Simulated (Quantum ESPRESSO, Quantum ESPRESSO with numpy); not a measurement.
## GeF2 (invented, fluorite type): Seebeck coefficient, 300 K against p-type doping, fitted and tested on a withheld row

System: GeF2 (invented, fluorite type), 1 Ge and 2 F in the cell, space group Fm-3m. Cell as run: a = 3.794, b = 3.794, c = 3.794 Å, angles 60.0, 60.0, 60.0°, 3 atoms. From the study “Carriers in GeF2 (invented, fluorite type)”.

Method: DFT LDA, scalar-relativistic, plane waves, GBRV ultrasoft pseudopotentials (Quantum ESPRESSO 7.5). Settings shared by all rows: cutoff 45 Ry. Semilocal functionals usually give gaps that are too small, and light masses that are too light along with them. Spin–orbit coupling is left out, which can shift and split bands of the heavier elements. The structure was built on a prototype and is not known to exist; its stability against other structures was not tested.

Mean of the diagonal.

Results; the value marked ? is withheld:

| p-type doping (cm⁻³) | Seebeck coefficient, 300 K (μV/K) |
| --- | --- |
| 1.000e17 | 1088.1 |
| 1.000e18 | 889.7 |
| 3.000e18 | ? |
| 1.000e19 | 691.3 |
| 3.000e19 | 596.6 |
| 1.000e20 | 492.8 |
| 3.000e20 | 398.0 |
| 1.000e21 | 293.9 |

Choose a law, fit it, and give the withheld Seebeck coefficient, 300 K (p-type doping = 3.000e18 cm⁻³).

**Law.** For a non-degenerate semiconductor the Seebeck coefficient moves by (k/e) ln 10 = 198 μV/K for each decade of carriers, a straight line in log10 n. Only rows with |S| over 200 μV/K (a picked bound, near the onset of degeneracy) and past any maximum of |S| are used. In symbols, S = c0 + c1 log10 n, with Seebeck coefficient, 300 K in μV/K.

**Fit.** Least squares on 7 rows: the means are 19.2791 for log10 n and 635.771 for the value; the sums about the means are Sxx = 11.8636 and Sxy = -2355.17. So c1 = Sxy/Sxx = -198.521 and c0 = 635.771 − c1 × 19.2791 = 4463.08.

| p-type doping (cm⁻³) | log10 n | computed | fit | computed − fit |
| --- | --- | --- | --- | --- |
| 1.000e17 | 17 | 1088.1 | 1088.22 | -0.12 |
| 1.000e18 | 18 | 889.7 | 889.70 | 0.00 |
| 1.000e19 | 19 | 691.3 | 691.18 | 0.12 |
| 3.000e19 | 19.477 | 596.6 | 596.49 | 0.11 |
| 1.000e20 | 20 | 492.8 | 492.66 | 0.14 |
| 3.000e20 | 20.477 | 398.0 | 397.97 | 0.03 |
| 1.000e21 | 21 | 293.9 | 294.14 | -0.24 |

The slope is -199 μV/K a decade, 100 % of the non-degenerate 198.

**Prediction.** At p-type doping = 3.000e18 cm⁻³, log10 n = 18.477, so the law predicts 795.01 μV/K. The computed value is 795.0 μV/K, within one unit of its last digit of the prediction. The row lies between fitted rows, so this is an interpolation. The miss is of the size of the rounding of the printed values.

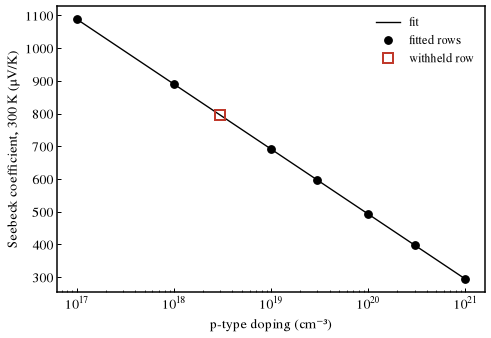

The rows, the fitted law and the withheld row.

Measured cost of this study's runs, whether or not they are used above (Quantum ESPRESSO's pw.x, LDA, GeF2, 3 atoms, cutoff 45 Ry), all on 4 MPI ranks of Arm Neoverse V2, shared host:

| run | k-mesh | dense mesh | runs | wall time |
| --- | --- | --- | --- | --- |
| SCF | 6×6×6 | – | 1 | 2 s |
| cell relaxation | 8×8×8 | – | 1 | 15 s |
| SCF | 8×8×8 | – | 1 | 3.9 s |
| states at fixed density | 18×18×18 | 18×18×18 | 1 | 8.7 s |
| bands at fixed density | – | – | 4 | 2.4 to 7.1 s each |

Each time is that of one step. Some steps read the files of earlier runs, which need not all be listed here.

[Hosts, paths, dates, database ids (printed as entryN), source tags and the programs' standing remarks are cut or masked in the printed files.]
